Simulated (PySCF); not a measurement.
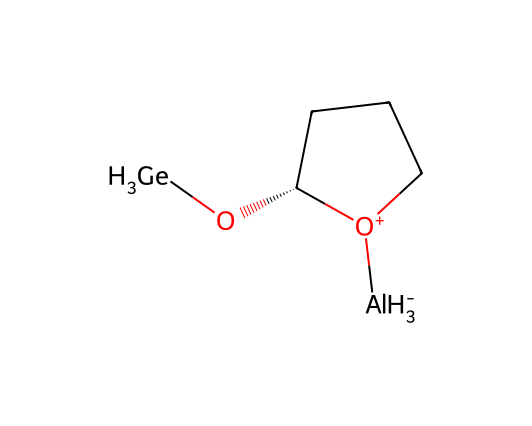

(Drawn from a calculation with PySCF.)

2D structure.

**Transcribe the drawing into SMILES.**

[AlH3-][O+]1CCC[C@H]1[O][GeH3]

**Give the formula, hydrogens included.**

C4H13AlGeO2.

**An optimisation with PBE0-D3(BJ)/def2-SVP gave a structure of which point group?**

C1.

The PBE0-D3(BJ)/def2-SVP geometry optimisation behind this (21 atoms in its input) took 5.3 min (wall time) on one thread of Arm Neoverse V1, with a peak memory of 0.96 GiB. The host was shared, so the time is rough.
